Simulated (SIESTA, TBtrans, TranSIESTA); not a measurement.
# Transport through Si chain with one Au atom in line, part 3 of 4

Aim: the current through Si chain with one Au atom in line as the bias grows, with the potential solved under bias. The current runs along the third cell vector; the first and last atoms are layers of the leads.

SIESTA 5.4.2, TranSIESTA 5.4.2 and TBtrans 5.4.2; PBEsol, numerical atomic orbitals (DZP), PseudoDojo norm-conserving files converted to PSML; Green functions with half-infinite leads (the session's first sound run).

So far, transmission at the Fermi level: step 4 (transmission at zero bias, case first run) 1.28; step 6 (bias 0.1 V) 1.28. Also open channels of the lead: step 4 3.00.

## 7. The open system under bias, bias 0.2 V

This step: PBEsol, numerical atomic orbitals (DZP), PseudoDojo norm-conserving files converted to PSML; open system by non-equilibrium Green functions (TranSIESTA 5.4.2).

The bias moves on to 0.2 V from the last converged density.

DEV.fdf reads:

```
SystemLabel DEV
NumberOfAtoms 13
NumberOfSpecies 2
%block ChemicalSpeciesLabel
  1 14 Si
  2 79 Au
%endblock ChemicalSpeciesLabel
LatticeConstant 1.0 Ang
%block LatticeVectors
  9.000000 0.000000 0.000000
  0.000000 9.000000 0.000000
  0.000000 0.000000 28.884800
%endblock LatticeVectors
AtomicCoordinatesFormat Ang
%block AtomicCoordinatesAndAtomicSpecies
  4.500000 4.500000 1.100000 1
  4.500000 4.500000 3.300000 1
  4.500000 4.500000 5.500000 1
  4.500000 4.500000 7.700000 1
  4.500000 4.500000 9.900000 1
  4.500000 4.500000 12.100000 1
  4.500000 4.500000 14.442400 2
  4.500000 4.500000 16.784800 1
  4.500000 4.500000 18.984800 1
  4.500000 4.500000 21.184800 1
  4.500000 4.500000 23.384800 1
  4.500000 4.500000 25.584800 1
  4.500000 4.500000 27.784800 1
%endblock AtomicCoordinatesAndAtomicSpecies
XC.Functional GGA
XC.Authors PBEsol
PAO.BasisSize DZP
PAO.EnergyShift 0.01 Ry
PAO.SplitNorm 0.15
Mesh.Cutoff 300 Ry
ElectronicTemperature 300 K
Spin non-polarized
MaxSCFIterations 120
SCF.MustConverge true
SCF.DM.Tolerance 0.002
SCF.H.Tolerance 0.03 eV
TS.SCF.DM.Tolerance 0.0001
TS.SCF.H.Tolerance 3.675e-04 Ry
SCF.Mixer.Method Pulay
SCF.Mixer.Weight 0.1
SCF.Mixer.History 4
WriteMullikenPop 1
%block kgrid.MonkhorstPack
  1 0 0 0.0
  0 1 0 0.0
  0 0 6 0.0
%endblock kgrid.MonkhorstPack
%block TS.Elecs
  Left
  Right
%endblock TS.Elecs
%block TS.Elec.Left
  HS ELEC.TSHS
  DM-init bulk
  chemical-potential Left
  semi-inf-direction -A3
  electrode-position 1
  bulk true
  Eta 0.0001 eV
  Out-of-core true
  tbt.Out-of-core false
%endblock TS.Elec.Left
%block TS.Elec.Right
  HS ELEC.TSHS
  DM-init bulk
  chemical-potential Right
  semi-inf-direction +A3
  electrode-position end -1
  bulk true
  Eta 0.0001 eV
  Out-of-core true
  tbt.Out-of-core false
%endblock TS.Elec.Right
%block TS.ChemPots
  Left
  Right
%endblock TS.ChemPots
%block TS.ChemPot.Left
  mu V/2
  contour.eq
    begin
      C-Left
      T-Left
    end
%endblock TS.ChemPot.Left
%block TS.Contour.C-Left
  part circle
  from -130.0 eV + V/2 to -10 kT + V/2
  points 40
  method g-legendre
%endblock TS.Contour.C-Left
%block TS.Contour.T-Left
  part tail
  from prev to inf
  points 10
  method g-fermi
%endblock TS.Contour.T-Left
%block TS.ChemPot.Right
  mu -V/2
  contour.eq
    begin
      C-Right
      T-Right
    end
%endblock TS.ChemPot.Right
%block TS.Contour.C-Right
  part circle
  from -130.0 eV - V/2 to -10 kT - V/2
  points 40
  method g-legendre
%endblock TS.Contour.C-Right
%block TS.Contour.T-Right
  part tail
  from prev to inf
  points 10
  method g-fermi
%endblock TS.Contour.T-Right
TS.Elecs.Neglect.Principal true
TS.Contours.Eq.Pole 2.5 eV
%block TS.Contours.nEq
  neq
%endblock TS.Contours.nEq
%block TS.Contour.nEq.neq
  part line
  from -|V|/2 - 5 kT to |V|/2 + 5 kT
  delta 0.02 eV
  method mid-rule
%endblock TS.Contour.nEq.neq
SaveElectrostaticPotential true
DM.UseSaveDM true
SolutionMethod transiesta
TS.Voltage 0.2 eV
TS.SCF.dQ.Converge false
TS.Contours.nEq.Eta 0.005 eV
```

Command:

```bash
> OMP_NUM_THREADS=1 mpirun -n 2 siesta DEV.fdf > main.scf0.2.out
```

The log of the run:

```text
[...]
initatomlists: Number of atoms, orbitals, and projectors:     13   175   241
siesta: k-grid: Number of k-points = 4
ts: Voltage                                         =    0.2000 Volts
Attempting to read DM, EDM from TSDE file... Succeeded...
InitMesh: MESH = 96 x 96 x 320 = 2949120
[...]
iscf     Eharris(eV)        E_KS(eV)     FreeEng(eV)     dDmax    Ef(eV) dHmax(eV)
[...]
ts-scf:    6    -5803.974802    -5803.971976    -5803.971976  0.001184 -4.742309  0.002840
ts-q:    33.670    14.643     1.332    14.643     1.346 -0.896E-02
[...]
ts-q:    33.670    14.643     1.332    14.643     1.346 -0.895E-02
ts-scf:    9    -5803.970619    -5803.970808    -5803.970808  0.000018 -4.742309  0.000955
[...]
SCF Convergence by DM+H criterion
max |DM_out - DM_in|         :     0.0000181710
max |H_out - H_in|      (eV) :     0.0009552303
     Q(TS) - Q(dev)          :    -0.0089496258
SCF cycle converged after 9 iterations
Total charge                  [Q]  :     66.99105
Excess charge                [dQ]  : -8.94963E-03
siesta:         Total =   -5360.253905
siesta:         Fermi =      -4.742309
dhscf: Vacuum level (max, mean) =    0.056512   -0.107877 eV
Job completed
```

Elapsed: 35 s, on 2 MPI ranks of Arm Neoverse N1, shared host; peak memory 0.77 GiB.

The potential energy less that at 0 V, bias 0.2 V oscillates, so the rows of the table below give means over windows of 2 Å about each position, cut where the curve ends. Its maxima inside the range that stand out by 2 % of the span (Å: eV): 7.9: 0.100, 11.6: 0.0827, 19.0: -0.0490, 23.4: -0.0867. Its minima: 5.4: 0.0856, 9.9: 0.0448, 17.2: -0.0850, 21.0: -0.100.

Electrostatic, mean over the points within 1.5 Å of the atoms' projections. Table of potential energy less that at 0 V, bias 0.2 V by z; means over each step:

```csv
z (Å),"potential energy less that at 0 V, bias 0.2 V (eV)"
0,0.0984
2,0.0936
4,0.0879
6,0.0873
8,0.0924
10,0.0543
12,0.0687
14,0.0105
16,-0.0493
18,-0.0682
20,-0.0756
22,-0.0931
24,-0.0874
26,-0.0917
28,-0.0975
```

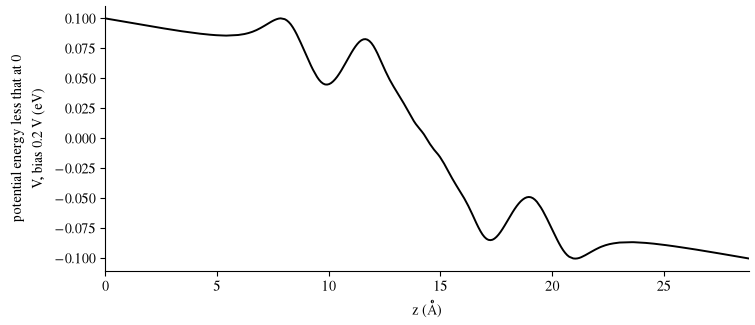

Potential energy less that at 0 V, bias 0.2 V, plotted against z.

The open region is not held to a fixed charge; it ends 0.0089 electron under neutrality, which is small. Over a third of the bias falls in the electrode layers or within 2 Å of them; a longer scattering region was not tried.

## 8. Transmission and current under bias, bias 0.2 V

This step: PBEsol, numerical atomic orbitals (DZP), PseudoDojo norm-conserving files converted to PSML; open system by non-equilibrium Green functions (TBtrans 5.4.2).

TBT.fdf reads:

```
TS.Voltage 0.2 eV
%block TBT.k
  1 0 0 0.0
  0 1 0 0.0
  0 0 1 0.0
%endblock TBT.k
%block TBT.Contour.line
  from -2.0125 eV to 2.0125 eV
  delta 0.025 eV
  method mid-rule
%endblock TBT.Contour.line
TBT.T.Bulk true
TBT.DOS.Gf true
TBT.T.Eig 3
TBT.Elecs.Eta 0.0001 eV
TBT.DOS.A true
TBT.Current.Orb true
%include DEV.fdf
```

Command:

```bash
> OMP_NUM_THREADS=1 mpirun -n 2 tbtrans TBT.fdf > main.tbt0.2.out
```

The log of the run:

```text
[set-up: chosen lines alone; mixer, timer, moment and ruler lines and repeats of a warning are left out throughout]
                           *  WELCOME TO TBtrans  *
reinit: Reading from file TBT.fdf
reinit: System Label: DEV
tbt: Number of transport k-points = 1
tbt: Electronic temperature (reference)             =  300.0000 K
tbt: Voltage                                        =    0.2000 Volts
tbt:           >> Electrodes <<
tbt: >> Left
tbt:   Chemical shift                               =    0.100000 eV
tbt:   Electronic temperature                       =  300.000000 K
[...]
tbt:   Chemical shift                               =   -0.100000 eV
tbt:   Electronic temperature                       =  300.000000 K
tbt:   Electrode self-energy imaginary Eta          =  0.1000E-03 eV
ts:              >> TBtrans contour <<
 Left principal cell is perfect!
 Right principal cell is perfect!
Region (5): [A]-device
  [ 5 -- 9 ]
  [ 1 -- 4 ]
  [ 5 -- 7 ]
  [ 10 -- 13 ]
  [ 7 -- 9 ]
Region (2): [TRI] device region
tbt: [memory] sum of electrode and sparse: 721.723 kB
tbt: Estimated file size of DEV.TBT.nc: 2.794 MB
[...]
Currents (ensure entire Fermi function window):
Left -> Right, V [V] / I [A]: 0.200000     V / 0.989334E-05 A
Left -> Right, V [V] / P [W]: 0.200000     V / -.967345E-06 W
```

The job ended after 3 s (2 MPI ranks; peak memory 0.19 GiB).

One spin; bias 0.2 V; set to 0 where a lead has no channel. Transmission against energy, zero at the mean Fermi level:

```csv
energy (eV),transmission
-2.000,0
-1.500,0
-1.000,0.278
-0.500,0.906
0.000,1.28
0.500,1.47
1.000,1.60
1.500,1.71
2.000,1.83
```

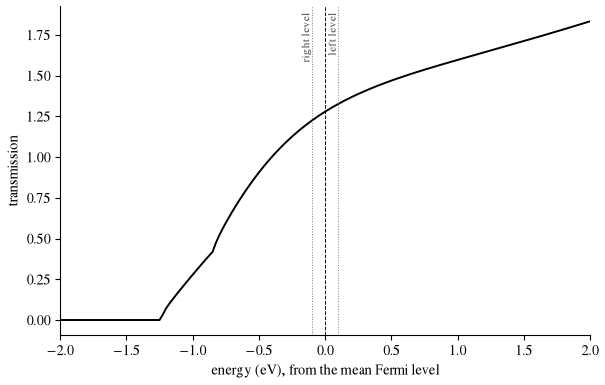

Transmission against energy.

The current is 19.8 μA for both spins, so I/V is 1.28 G0. TBtrans prints one spin, half of that.

## 9. Self-consistent junction under bias, bias 0.4 V

This step: PBEsol, numerical atomic orbitals (DZP), PseudoDojo norm-conserving files converted to PSML; open system by non-equilibrium Green functions (TranSIESTA 5.4.2).

The bias moves on to 0.4 V from the last converged density.

Edit DEV.fdf of step 7 so:

```diff
@@ -136,3 +136,3 @@
 SolutionMethod transiesta
-TS.Voltage 0.2 eV
+TS.Voltage 0.4 eV
 TS.SCF.dQ.Converge false
```

Command:

```bash
> OMP_NUM_THREADS=1 mpirun -n 2 siesta DEV.fdf > main.scf0.4.out
```

The log of the run:

```text
[...]
initatomlists: Number of atoms, orbitals, and projectors:     13   175   241
siesta: k-grid: Number of k-points = 4
ts: Voltage                                         =    0.4000 Volts
Attempting to read DM, EDM from TSDE file... Succeeded...
InitMesh: MESH = 96 x 96 x 320 = 2949120
[...]
iscf     Eharris(eV)        E_KS(eV)     FreeEng(eV)     dDmax    Ef(eV) dHmax(eV)
[...]
ts-scf:    7    -5803.933135    -5803.936271    -5803.936271  0.001339 -4.742309  0.004555
ts-q:    33.672    14.643     1.324    14.643     1.351 -0.991E-02
[...]
ts-q:    33.672    14.643     1.324    14.643     1.352 -0.966E-02
ts-scf:   10    -5803.938516    -5803.937057    -5803.937057  0.000061 -4.742309  0.002922
[...]
SCF Convergence by DM+H criterion
max |DM_out - DM_in|         :     0.0000607407
max |H_out - H_in|      (eV) :     0.0029224080
     Q(TS) - Q(dev)          :    -0.0096604600
SCF cycle converged after 10 iterations
Total charge                  [Q]  :     66.99034
Excess charge                [dQ]  : -9.66046E-03
siesta:         Total =   -5360.220154
siesta:         Fermi =      -4.742309
dhscf: Vacuum level (max, mean) =    0.156512   -0.109590 eV
Job completed
```

The job ended after 38 s (2 MPI ranks; peak memory 0.77 GiB).

The potential energy less that at 0 V, bias 0.4 V oscillates, so the rows of the table below give means over windows of 2 Å about each position, cut where the curve ends. Its maxima inside the range that stand out by 2 % of the span (Å: eV): 7.9: 0.200, 11.6: 0.165, 19.0: -0.102, 23.5: -0.174. Its minima: 5.4: 0.171, 9.9: 0.0869, 17.2: -0.172, 21.0: -0.200.

Electrostatic, mean over the points within 1.5 Å of the atoms' projections. Table of potential energy less that at 0 V, bias 0.4 V by z; means over each step:

```csv
z (Å),"potential energy less that at 0 V, bias 0.4 V (eV)"
0,0.197
2,0.187
4,0.176
6,0.174
8,0.184
10,0.107
12,0.136
14,0.0186
16,-0.102
18,-0.139
20,-0.153
22,-0.186
24,-0.175
26,-0.184
28,-0.195
```

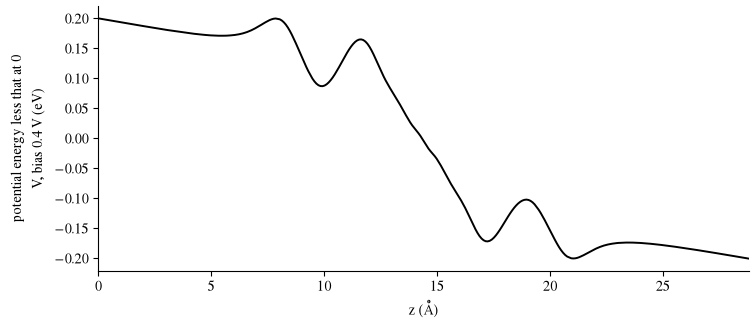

Potential energy less that at 0 V, bias 0.4 V, plotted against z.

The open region is not held to a fixed charge; it ends 0.0097 electron under neutrality, which is small. Over a third of the bias falls in the electrode layers or within 2 Å of them; a longer scattering region was not tried.

## 10. Transmission and current under bias, bias 0.4 V

This step: PBEsol, numerical atomic orbitals (DZP), PseudoDojo norm-conserving files converted to PSML; open system by non-equilibrium Green functions (TBtrans 5.4.2).

Edit TBT.fdf of step 8 so:

```diff
@@ -1,2 +1,2 @@
-TS.Voltage 0.2 eV
+TS.Voltage 0.4 eV
 %block TBT.k
```

Command:

```bash
> OMP_NUM_THREADS=1 mpirun -n 2 tbtrans TBT.fdf > main.tbt0.4.out
```

The log of the run:

```text
[set-up: chosen lines alone; mixer, timer, moment and ruler lines and repeats of a warning are left out throughout]
                           *  WELCOME TO TBtrans  *
reinit: Reading from file TBT.fdf
reinit: System Label: DEV
tbt: Number of transport k-points = 1
tbt: Electronic temperature (reference)             =  300.0000 K
tbt: Voltage                                        =    0.4000 Volts
tbt:           >> Electrodes <<
tbt: >> Left
tbt:   Chemical shift                               =    0.200000 eV
tbt:   Electronic temperature                       =  300.000000 K
[...]
tbt:   Chemical shift                               =   -0.200000 eV
tbt:   Electronic temperature                       =  300.000000 K
tbt:   Electrode self-energy imaginary Eta          =  0.1000E-03 eV
ts:              >> TBtrans contour <<
 Left principal cell is perfect!
 Right principal cell is perfect!
Region (5): [A]-device
  [ 5 -- 9 ]
  [ 1 -- 4 ]
  [ 5 -- 7 ]
  [ 10 -- 13 ]
  [ 7 -- 9 ]
Region (2): [TRI] device region
tbt: [memory] sum of electrode and sparse: 721.723 kB
tbt: Estimated file size of DEV.TBT.nc: 2.794 MB
[...]
Currents (ensure entire Fermi function window):
Left -> Right, V [V] / I [A]: 0.400000     V / 0.195405E-04 A
Left -> Right, V [V] / P [W]: 0.400000     V / -.378146E-05 W
```

Wall time 3 s (2 MPI ranks); peak memory 0.2 GiB.

One spin; bias 0.4 V; set to 0 where a lead has no channel. The transmission by energy, zero at the mean Fermi level:

```csv
energy (eV),transmission
-2.000,0
-1.500,0
-1.000,0.292
-0.500,0.894
0.000,1.27
0.500,1.46
1.000,1.60
1.500,1.72
2.000,1.84
```

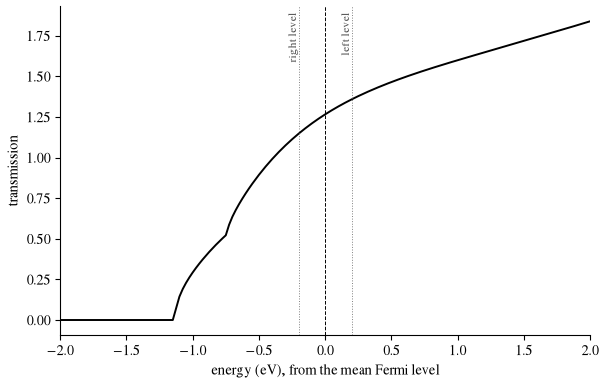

Transmission, plotted against energy.

The current is 39.1 μA for both spins, so I/V is 1.26 G0. TBtrans prints one spin, half of that.

## 11. The open system under bias, bias 0.7 V

This step: PBEsol, numerical atomic orbitals (DZP), PseudoDojo norm-conserving files converted to PSML; open system by non-equilibrium Green functions (TranSIESTA 5.4.2).

The bias moves on to 0.7 V from the last converged density.

Edit DEV.fdf of step 9 so:

```diff
@@ -136,3 +136,3 @@
 SolutionMethod transiesta
-TS.Voltage 0.4 eV
+TS.Voltage 0.7 eV
 TS.SCF.dQ.Converge false
```

Command:

```bash
> OMP_NUM_THREADS=1 mpirun -n 2 siesta DEV.fdf > main.scf0.7.out
```

The log of the run:

```text
[...]
initatomlists: Number of atoms, orbitals, and projectors:     13   175   241
siesta: k-grid: Number of k-points = 4
ts: Voltage                                         =    0.7000 Volts
Attempting to read DM, EDM from TSDE file... Succeeded...
InitMesh: MESH = 96 x 96 x 320 = 2949120
[...]
iscf     Eharris(eV)        E_KS(eV)     FreeEng(eV)     dDmax    Ef(eV) dHmax(eV)
[...]
ts-scf:    8    -5803.844012    -5803.844230    -5803.844230  0.000347 -4.742309  0.008727
ts-q:    33.677    14.643     1.310    14.643     1.358 -0.130E-01
[...]
ts-q:    33.677    14.643     1.310    14.643     1.358 -0.125E-01
ts-scf:   11    -5803.840641    -5803.842422    -5803.842422  0.000096 -4.742309  0.003342
[...]
SCF Convergence by DM+H criterion
max |DM_out - DM_in|         :     0.0000960153
max |H_out - H_in|      (eV) :     0.0033415535
     Q(TS) - Q(dev)          :    -0.0124998536
SCF cycle converged after 11 iterations
Total charge                  [Q]  :     66.98750
Excess charge                [dQ]  : -1.24999E-02
siesta:         Total =   -5360.125519
siesta:         Fermi =      -4.742309
dhscf: Vacuum level (max, mean) =    0.306511   -0.115693 eV
Job completed
```

It took 41 s on 2 MPI ranks; peak memory 0.79 GiB.

The potential energy less that at 0 V, bias 0.7 V oscillates, so the rows of the table below give means over windows of 2.5 Å about each position, cut where the curve ends. Its maxima inside the range that stand out by 2 % of the span (Å: eV): 7.9: 0.347, 11.6: 0.284, 19.0: -0.196, 23.6: -0.307. Its minima: 5.6: 0.298, 9.8: 0.141, 17.2: -0.313, 21.0: -0.354.

Electrostatic, mean over the points within 1.5 Å of the atoms' projections. Potential energy less that at 0 V, bias 0.7 V against z; means over each step:

```csv
z (Å),"potential energy less that at 0 V, bias 0.7 V (eV)"
0.0,0.343
2.5,0.322
5.0,0.301
7.5,0.323
10.0,0.194
12.5,0.188
15.0,-0.0811
17.5,-0.265
20.0,-0.276
22.5,-0.320
25.0,-0.314
27.5,-0.337
```

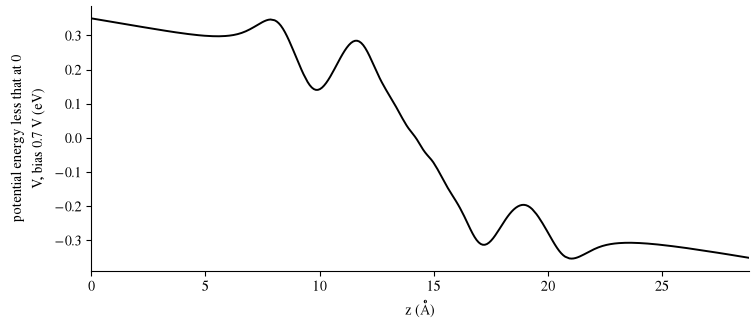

Potential energy less that at 0 V, bias 0.7 V against z.

The open region is not held to a fixed charge; it ends 0.013 electron under neutrality, which is small. Over a third of the bias falls in the electrode layers or within 2 Å of them; a longer scattering region was not tried.

## 12. Comparing the runs

The runs compared:

```csv
bias (V),excess charge of the open region (e)
0.1,-0.00875
0.2,-0.00895
0.4,-0.00966
0.7,-0.0125
```

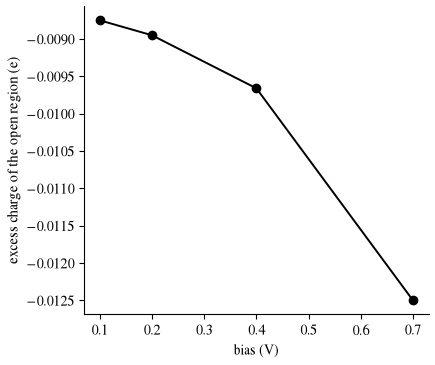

The series as plots.

The potential energy less that at 0 V (0.1) oscillates, so the rows of the table below give means over windows of 2.5 Å about each position, cut where the curve ends. Its maxima inside the range that stand out by 2 % of the span (Å: eV): 7.9: 0.0502, 11.6: 0.0417, 19.0: -0.0236, 23.4: -0.0432. Its minima: 5.4: 0.0429, 9.9: 0.0224, 17.2: -0.0425, 21.0: -0.0502.

The runs together. Table of potential energy less that at 0 V by z; means over each step:

```csv
z (Å),0.1 (eV),0.2 (eV),0.4 (eV),0.7 (eV)
0.0,0.0490,0.0980,0.196,0.343
2.5,0.0460,0.0921,0.184,0.322
5.0,0.0433,0.0865,0.173,0.301
7.5,0.0468,0.0933,0.186,0.323
10.0,0.0293,0.0584,0.115,0.194
12.5,0.0281,0.0560,0.111,0.188
15.0,-0.00860,-0.0182,-0.0394,-0.0811
17.5,-0.0351,-0.0709,-0.144,-0.265
20.0,-0.0373,-0.0754,-0.153,-0.276
22.5,-0.0451,-0.0905,-0.181,-0.320
25.0,-0.0445,-0.0892,-0.179,-0.314
27.5,-0.0481,-0.0962,-0.192,-0.337
```

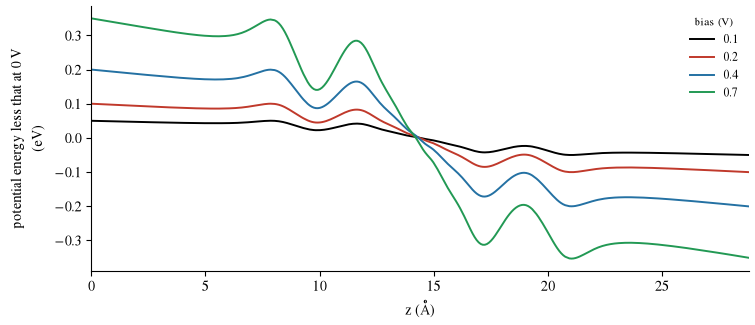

Potential energy less that at 0 V, plotted against z.

## 13. Transmission and current under bias, bias 0.7 V

This step: PBEsol, numerical atomic orbitals (DZP), PseudoDojo norm-conserving files converted to PSML; open system by non-equilibrium Green functions (TBtrans 5.4.2).

Edit TBT.fdf of step 10 so:

```diff
@@ -1,2 +1,2 @@
-TS.Voltage 0.4 eV
+TS.Voltage 0.7 eV
 %block TBT.k
```

Command:

```bash
> OMP_NUM_THREADS=1 mpirun -n 2 tbtrans TBT.fdf > main.tbt0.7.out
```

The log of the run:

```text
[set-up: chosen lines alone; mixer, timer, moment and ruler lines and repeats of a warning are left out throughout]
                           *  WELCOME TO TBtrans  *
reinit: Reading from file TBT.fdf
reinit: System Label: DEV
tbt: Number of transport k-points = 1
tbt: Electronic temperature (reference)             =  300.0000 K
tbt: Voltage                                        =    0.7000 Volts
tbt:           >> Electrodes <<
tbt: >> Left
tbt:   Chemical shift                               =    0.350000 eV
tbt:   Electronic temperature                       =  300.000000 K
[...]
tbt:   Chemical shift                               =   -0.350000 eV
tbt:   Electronic temperature                       =  300.000000 K
tbt:   Electrode self-energy imaginary Eta          =  0.1000E-03 eV
ts:              >> TBtrans contour <<
 Left principal cell is perfect!
 Right principal cell is perfect!
Region (5): [A]-device
  [ 5 -- 9 ]
  [ 1 -- 4 ]
  [ 5 -- 7 ]
  [ 10 -- 13 ]
  [ 7 -- 9 ]
Region (2): [TRI] device region
tbt: [memory] sum of electrode and sparse: 721.723 kB
tbt: Estimated file size of DEV.TBT.nc: 2.794 MB
[...]
Currents (ensure entire Fermi function window):
Left -> Right, V [V] / I [A]: 0.700000     V / 0.330341E-04 A
Left -> Right, V [V] / P [W]: 0.700000     V / -.109001E-04 W
```

The job ended after 3 s (2 MPI ranks; peak memory 0.2 GiB).

One spin; bias 0.7 V; set to 0 where a lead has no channel. Transmission against energy, zero at the mean Fermi level:

```csv
energy (eV),transmission
-2.0000,0
-1.7500,0
-1.5000,0
-1.2500,0
-1.0000,0
-0.7500,0.585
-0.5000,0.842
-0.2500,1.07
0.0000,1.23
0.2500,1.35
0.5000,1.45
0.7500,1.54
1.0000,1.61
1.2500,1.67
1.5000,1.74
1.7500,1.80
2.0000,1.86
```

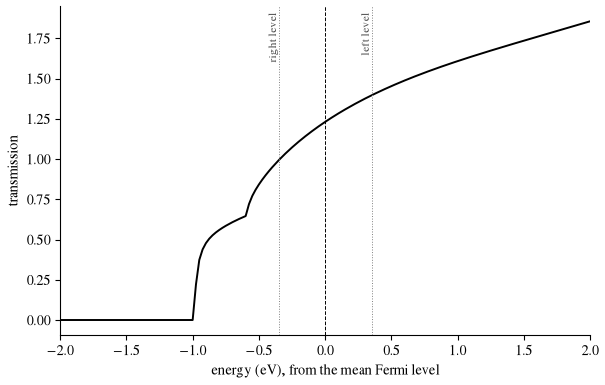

Transmission, plotted against energy.

The current is 66.1 μA for both spins, so I/V is 1.22 G0. TBtrans prints one spin, half of that.

## 14. The series together

The runs compared:

```csv
bias (V),"current (A, both spins)"
0.1,9.92e-6
0.2,1.98e-5
0.4,3.91e-5
0.7,6.61e-5
```

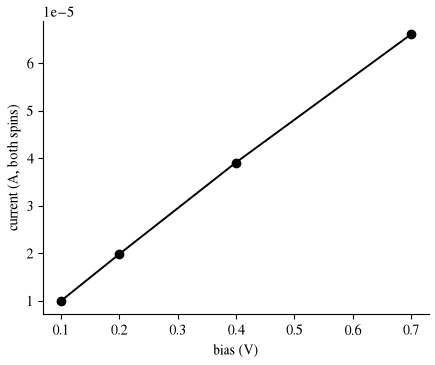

The series as plots.

The runs together. Transmission against energy, zero at the mean Fermi level:

```csv
energy (eV),0.1,0.2,0.4,0.7
-2.000,0,0,0,0
-1.500,0,0,0,0
-1.000,0.274,0.278,0.292,0
-0.500,0.908,0.906,0.894,0.842
0.000,1.28,1.28,1.27,1.23
0.500,1.47,1.47,1.46,1.45
1.000,1.60,1.60,1.60,1.61
1.500,1.71,1.71,1.72,1.74
2.000,1.83,1.83,1.84,1.86
```

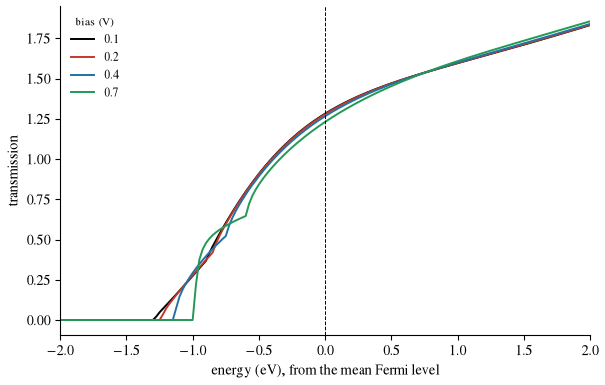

Transmission, plotted against energy.

[end of part 3 of 4]

[Logs are printed without paths, hosts, clocks, repeated set-up lines and the standing remarks that a program may print on its own settings, such as how far it seeks lower states.]

[Hosts, paths, dates, database ids (printed as entryN), source tags and the programs' standing remarks are cut or masked in the printed files.]

[The hand estimate by Mott's formula is printed only where it lies within 25 % of the full integral.]
